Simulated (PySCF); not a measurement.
**C₄H₈BrFSi: density, localisation and related maps**

Input file:

```
{"job": {"kind": "uv", "xc": "PBE0", "basis": "def2-SVPD", "nstates": 8, "ntriplets": 3}, "charge": 0, "multiplicity": 1}
F     -2.467411    -0.627637    -1.150781
Si    -1.583845    -0.169212     0.121620
C     -0.496449     1.338062    -0.287028
C      0.905135     0.753729    -0.512931
C      1.078330    -0.392258     0.473373
Br     2.796737    -1.314853     0.165665
C     -0.100423    -1.342541     0.342799
H     -2.524938    -0.057372     1.219013
H     -0.470194     2.041520     0.545347
H     -0.821114     1.898235    -1.161594
H      1.685787     1.505535    -0.384359
H      0.980615     0.360456    -1.529313
H      1.150255    -0.006818     1.492728
H      0.018869    -1.959944    -0.550165
H     -0.155769    -2.018911     1.193714
```

Run with:

```sh
OMP_NUM_THREADS=1 python probes_run.py task.json out
```

Geometry: GFN2-xTB.

Level of theory: PySCF 2.14.0, PBE0/def2-SVPD, SCF density, gas phase.

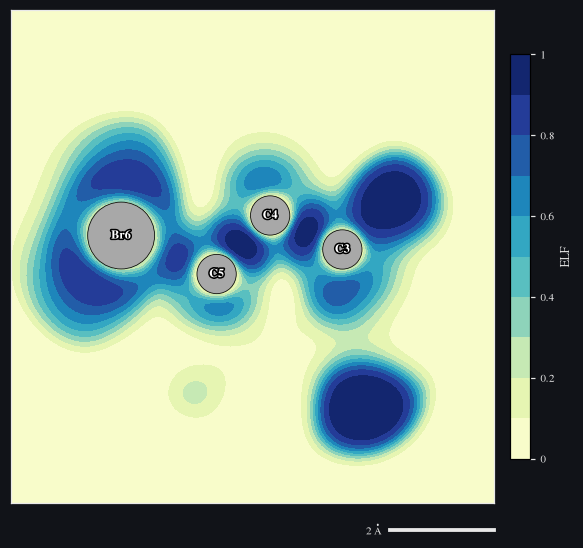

Figure 1. ELF on the plane of atoms C4, C5 and Br6. Grey discs cover the atomic cores.

Q: What do the fields say about this system?

A: The section cuts through C and Br sites. C–C (1.54 Å): the ELF peaks at about 0.95 between the atoms; a shared electron pair. C–Br (1.97 Å): the ELF peaks at about 0.85 between the atoms: a shared electron pair. The ELF also peaks beside Br6, away from the bonds: lone-pair regions.

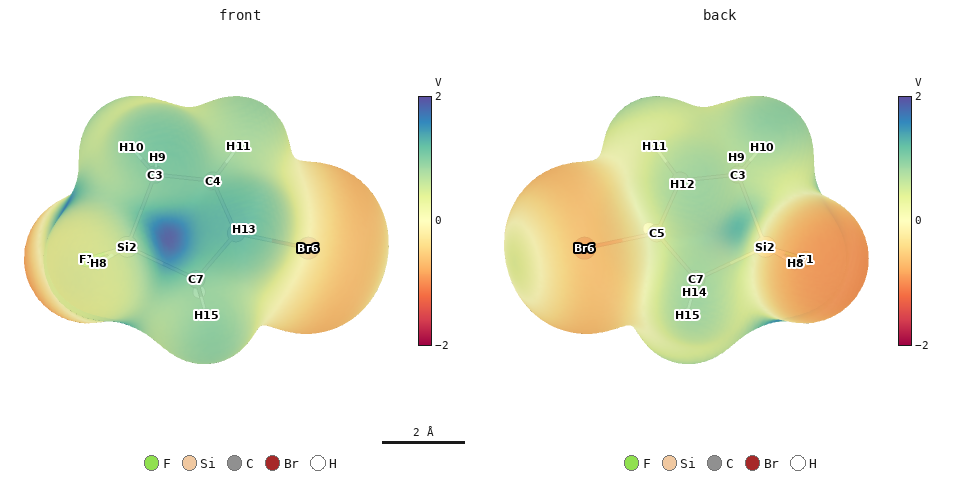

Figure 2. The molecular electrostatic potential painted on the density surface at 0.002 e/bohr³, seen from the front and from behind; red is negative and blue positive.

Q: Which sites attract a positive test charge, and which a negative one?

A: A positive charge is drawn to the negative regions and a negative charge to the positive ones. The most negative region (about −1.0 V) lies over F1, the most positive (about +1.8 V) over Si2. Br6 shows a σ-hole: about +0.4 V at the tip opposite its bond, against about −0.6 V on its flanks.

The TDDFT PBE0/def2-SVPD run behind this (15 atoms in its input) took 3.2 min of wall time on one thread of Intel Xeon at 2.5 GHz, with a peak memory of 0.93 GiB. The host was shared with other jobs, which can slow a run.
